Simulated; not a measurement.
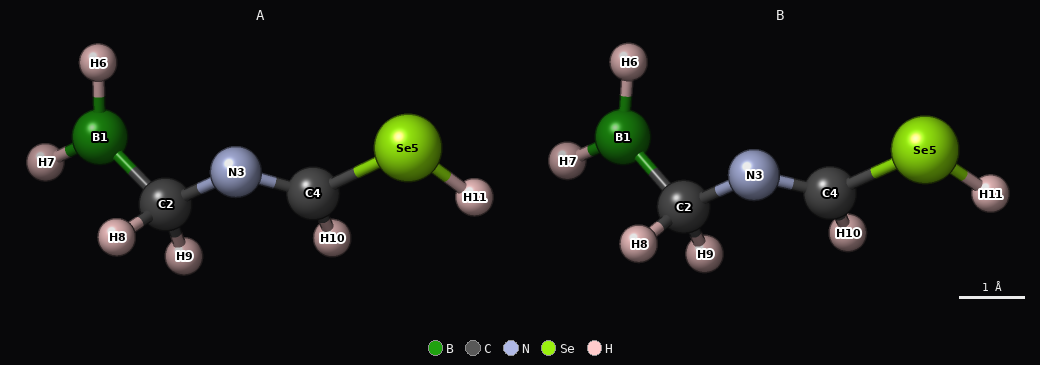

Two geometries of C2H6BNSe, drawn at one scale. One is the start of a relaxation, the other its converged end. Style: ball-and-stick. Shown at a tilt.

Computed with RKS PBE0-D4/def2-TZVP. (force threshold 0.005 eV/Å; at most 150 steps)

Question: Which geometry has the lower energy?

Answer: Structure B is the relaxed one. The start comes from PBE-D4/def2-SVP. The atom that moves furthest after the best rigid fit is H6 (0.20 Å). By element the largest moves are H 0.20 Å, N 0.08 Å, C 0.07 Å, Se 0.05 Å, B 0.05 Å. Among the contacts that change: C2–H8 1.133 → 1.107 Å, B1–H6 1.215 → 1.194 Å, B1–H7 1.218 → 1.197 Å, C4–H10 1.119 → 1.098 Å. Among the angles between lasting bonds that change: B1–C2–H8 95.0° → 102.0°, B1–C2–H9 113.7° → 110.9°. Over 9 accepted moves (10 points after the start) the energy falls by 0.059 eV. Largest force component: 1 eV/Å at the start, 0.0045 eV/Å at the end. The line search rejected the trial step at point 9 of the run, counted from 0. Cost: 48 s on 4 threads of Arm Neoverse V1, on a shared host.
